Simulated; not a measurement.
# Frequency calculation of SiCl₃ (charge +1)

SiCl₃, charge +1, computed with HF/cc-pVTZ, RHF.

The geometry was optimised with HF/cc-pVTZ. Figures and captions count atoms from 1; the log counts them from 0 in places.

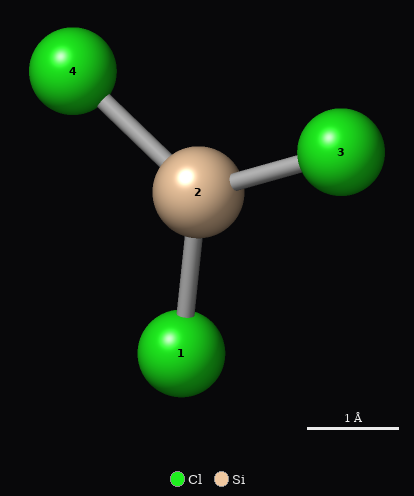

**Figure 1.** The structure (ball-and-stick view, seen at a tilt; atoms are numbered from 1 in the order of the input).

**The input**
```yaml
crystal:
  periodic: [false, false, false]
  atoms:
    - {symbol: Cl, position_ang: [-1.557498, -0.622925, 0.991833]}
    - {symbol: Si, position_ang: [-0.000003, -0.000030, -0.000027]}
    - {symbol: Cl, position_ang: [1.773684, -0.670245, 0.449887]}
    - {symbol: Cl, position_ang: [-0.216182, 1.293200, -1.441692]}
basis:
  gaussian:
    orbitals: cc-pVTZ
total_charge: 1
hamiltonian:
  xc: hf
phonons:
  temperatures: {t_min: 298.15, t_max: 298.15, t_step: 1}
```

Hardware: 1 thread of Arm Neoverse V2, 24 GiB of memory available, shared host.

Command:
```bash
dft run input.yaml --threads 1 --pin off --max-ram 3480MiB --events-out events.jsonl --progress --plain --runs-dir runs
```

**The program's output**
```
Functional definition: HF
  name "HF"
  exchange = exact_x
  correlation = 0
906 factors; integrals over basis functions are off by at most 2.0e-4 eV
mean field evaluation 1: about -45368.9252 eV, gradient 2.3e1 eV
mean field evaluation 2: about -45369.2903 eV, gradient 2.4e1 eV
mean field evaluation 4: about -45370.8096 eV, gradient 2.0e0 eV
mean field evaluation 8: about -45370.8441 eV, gradient 4.2e-2 eV
mean field -45370.84414821 eV, -1667.3477689839 hartree, gradient 9.6e-6 eV, S^2 0.000000; 0 other end points of the search recorded, 0 dependent functions left out
the calculation of the forces begins
reference -45370.84414821 eV, -1667.3477689839 hartree; 32, 32 occupied and 104, 104 virtual orbitals, 906 factors
these checks for a lower state are left out or cut short: stability, starts, cluster_reference, orbital_swaps, neighbouring_geometries, increment
906 factors; integrals over basis functions are off by at most 2.0e-4 eV
mean field evaluation 16: about -45370.2784 eV, gradient 2.5e0 eV
mean field -45370.84408886 eV, -1667.3477668031 hartree, gradient 1.5e-6 eV, S^2 0.000000; 0 other end points of the search recorded, 0 dependent functions left out
the calculation of the forces begins
reference -45370.84408886 eV, -1667.3477668031 hartree; 32, 32 occupied and 104, 104 virtual orbitals, 906 factors
these checks for a lower state are left out or cut short: stability, starts, cluster_reference, orbital_swaps, neighbouring_geometries, increment
906 factors; integrals over basis functions are off by at most 2.0e-4 eV
mean field evaluation 32: about -45370.8441 eV, gradient 7.7e-6 eV
mean field -45370.84408919 eV, -1667.3477668151 hartree, gradient 1.5e-6 eV, S^2 0.000000; 0 other end points of the search recorded, 0 dependent functions left out
the calculation of the forces begins
reference -45370.84408919 eV, -1667.3477668151 hartree; 32, 32 occupied and 104, 104 virtual orbitals, 906 factors
these checks for a lower state are left out or cut short: stability, starts, cluster_reference, orbital_swaps, neighbouring_geometries, increment
906 factors; integrals over basis functions are off by at most 2.0e-4 eV
mean field -45370.84413566 eV, -1667.3477685227 hartree, gradient 1.5e-6 eV, S^2 0.000000; 0 other end points of the search recorded, 0 dependent functions left out
the calculation of the forces begins
reference -45370.84413566 eV, -1667.3477685227 hartree; 32, 32 occupied and 104, 104 virtual orbitals, 906 factors
these checks for a lower state are left out or cut short: stability, starts, cluster_reference, orbital_swaps, neighbouring_geometries, increment
906 factors; integrals over basis functions are off by at most 2.0e-4 eV
mean field -45370.84413600 eV, -1667.3477685353 hartree, gradient 1.5e-6 eV, S^2 0.000000; 0 other end points of the search recorded, 0 dependent functions left out
the calculation of the forces begins
reference -45370.84413600 eV, -1667.3477685353 hartree; 32, 32 occupied and 104, 104 virtual orbitals, 906 factors
these checks for a lower state are left out or cut short: stability, starts, cluster_reference, orbital_swaps, neighbouring_geometries, increment
906 factors; integrals over basis functions are off by at most 2.0e-4 eV
mean field evaluation 64: about -45370.8441 eV, gradient 5.5e-2 eV
mean field -45370.84412210 eV, -1667.3477680246 hartree, gradient 1.5e-6 eV, S^2 0.000000; 0 other end points of the search recorded, 0 dependent functions left out
the calculation of the forces begins
reference -45370.84412210 eV, -1667.3477680246 hartree; 32, 32 occupied and 104, 104 virtual orbitals, 906 factors
these checks for a lower state are left out or cut short: stability, starts, cluster_reference, orbital_swaps, neighbouring_geometries, increment
906 factors; integrals over basis functions are off by at most 2.0e-4 eV
mean field -45370.84412243 eV, -1667.3477680366 hartree, gradient 1.5e-6 eV, S^2 0.000000; 0 other end points of the search recorded, 0 dependent functions left out
the calculation of the forces begins
reference -45370.84412243 eV, -1667.3477680366 hartree; 32, 32 occupied and 104, 104 virtual orbitals, 906 factors
these checks for a lower state are left out or cut short: stability, starts, cluster_reference, orbital_swaps, neighbouring_geometries, increment
906 factors; integrals over basis functions are off by at most 2.0e-4 eV
mean field -45370.84412944 eV, -1667.3477682944 hartree, gradient 1.5e-6 eV, S^2 0.000000; 0 other end points of the search recorded, 0 dependent functions left out
the calculation of the forces begins
reference -45370.84412944 eV, -1667.3477682944 hartree; 32, 32 occupied and 104, 104 virtual orbitals, 906 factors
these checks for a lower state are left out or cut short: stability, starts, cluster_reference, orbital_swaps, neighbouring_geometries, increment
906 factors; integrals over basis functions are off by at most 2.0e-4 eV
mean field evaluation 96: about -45370.8265 eV, gradient 2.4e0 eV
mean field -45370.84412792 eV, -1667.3477682385 hartree, gradient 1.5e-6 eV, S^2 0.000000; 0 other end points of the search recorded, 0 dependent functions left out
the calculation of the forces begins
reference -45370.84412792 eV, -1667.3477682385 hartree; 32, 32 occupied and 104, 104 virtual orbitals, 906 factors
these checks for a lower state are left out or cut short: stability, starts, cluster_reference, orbital_swaps, neighbouring_geometries, increment
906 factors; integrals over basis functions are off by at most 2.0e-4 eV
mean field -45370.84401720 eV, -1667.3477641693 hartree, gradient 1.5e-6 eV, S^2 0.000000; 0 other end points of the search recorded, 0 dependent functions left out
the calculation of the forces begins
reference -45370.84401720 eV, -1667.3477641693 hartree; 32, 32 occupied and 104, 104 virtual orbitals, 906 factors
these checks for a lower state are left out or cut short: stability, starts, cluster_reference, orbital_swaps, neighbouring_geometries, increment
906 factors; integrals over basis functions are off by at most 2.0e-4 eV
mean field -45370.84401665 eV, -1667.3477641491 hartree, gradient 1.5e-6 eV, S^2 0.000000; 0 other end points of the search recorded, 0 dependent functions left out
the calculation of the forces begins
reference -45370.84401665 eV, -1667.3477641491 hartree; 32, 32 occupied and 104, 104 virtual orbitals, 906 factors
these checks for a lower state are left out or cut short: stability, starts, cluster_reference, orbital_swaps, neighbouring_geometries, increment
906 factors; integrals over basis functions are off by at most 2.0e-4 eV
mean field evaluation 128: about -45370.2784 eV, gradient 2.5e0 eV
mean field -45370.84414460 eV, -1667.3477688512 hartree, gradient 1.5e-6 eV, S^2 0.000000; 0 other end points of the search recorded, 0 dependent functions left out
the calculation of the forces begins
reference -45370.84414460 eV, -1667.3477688512 hartree; 32, 32 occupied and 104, 104 virtual orbitals, 906 factors
these checks for a lower state are left out or cut short: stability, starts, cluster_reference, orbital_swaps, neighbouring_geometries, increment
906 factors; integrals over basis functions are off by at most 2.0e-4 eV
mean field -45370.84414506 eV, -1667.3477688684 hartree, gradient 1.5e-6 eV, S^2 0.000000; 0 other end points of the search recorded, 0 dependent functions left out
the calculation of the forces begins
reference -45370.84414506 eV, -1667.3477688684 hartree; 32, 32 occupied and 104, 104 virtual orbitals, 906 factors
these checks for a lower state are left out or cut short: stability, starts, cluster_reference, orbital_swaps, neighbouring_geometries, increment
906 factors; integrals over basis functions are off by at most 2.0e-4 eV
mean field evaluation 160: about -45370.8441 eV, gradient 2.2e-5 eV
mean field -45370.84410119 eV, -1667.3477672561 hartree, gradient 1.5e-6 eV, S^2 0.000000; 0 other end points of the search recorded, 0 dependent functions left out
the calculation of the forces begins
reference -45370.84410119 eV, -1667.3477672561 hartree; 32, 32 occupied and 104, 104 virtual orbitals, 906 factors
these checks for a lower state are left out or cut short: stability, starts, cluster_reference, orbital_swaps, neighbouring_geometries, increment
906 factors; integrals over basis functions are off by at most 2.0e-4 eV
mean field -45370.84410110 eV, -1667.3477672529 hartree, gradient 1.5e-6 eV, S^2 0.000000; 0 other end points of the search recorded, 0 dependent functions left out
the calculation of the forces begins
reference -45370.84410110 eV, -1667.3477672529 hartree; 32, 32 occupied and 104, 104 virtual orbitals, 906 factors
Total energy: -45370.84414821 eV, -1667.3477689839 hartree
Atom 0 at    -1.557498    -0.622925     0.991833 Å, force    -0.000001    -0.000079    -0.000066 eV/Å
Atom 1 at    -0.000003    -0.000030    -0.000027 Å, force     0.000035     0.000229     0.000200 eV/Å
Atom 2 at     1.773684    -0.670245     0.449887 Å, force    -0.000031    -0.000069    -0.000072 eV/Å
Atom 3 at    -0.216182     1.293200    -1.441692 Å, force    -0.000003    -0.000081    -0.000062 eV/Å
Dipole moment:    -0.000004    -0.000033    -0.000028 e Å
Vibrations: 196.99 196.99 263.02 483.54 778.25 778.25 cm⁻¹, zero-point energy 0.167194 eV
```

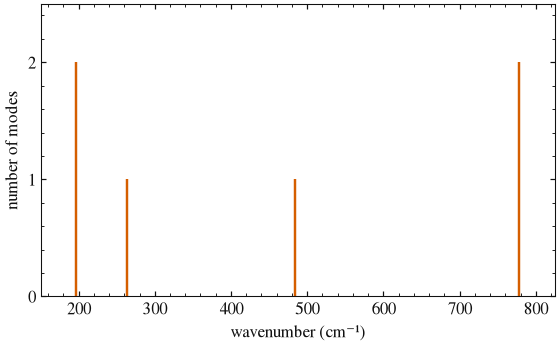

**Figure 2.** Harmonic vibrational wavenumbers from the force constants; neighbouring modes closer than 3 cm⁻¹ are counted in one stick. 6 modes from 197 to 778 cm⁻¹, none imaginary.

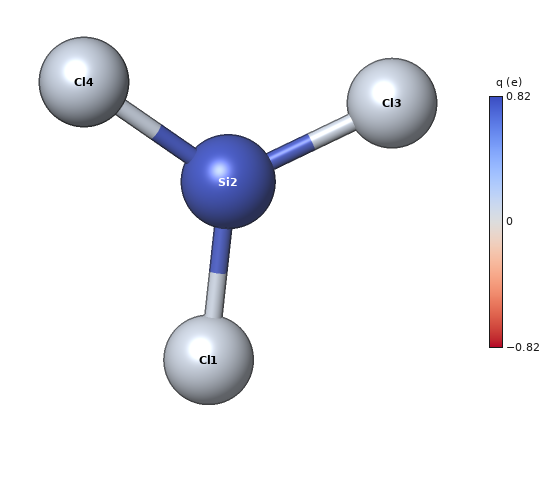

**Figure 3.** Mulliken charges, as the colour of each atom (ball-and-stick view, seen at a tilt; atoms are numbered from 1 in the order of the input; Mulliken charges depend strongly on the basis). By element: Cl +0.07 and Si +0.78 e.

**Results in brief**

- outcome: converged
- total energy: −1667.347769 hartree
- basis functions: 136
- largest force: 0.000 eV/Å
- zero-point energy: 0.006144 hartree
- wavenumbers, lowest and highest: 197 and 778 cm⁻¹
- wall time: 38 s
- peak memory: 0.26 GiB
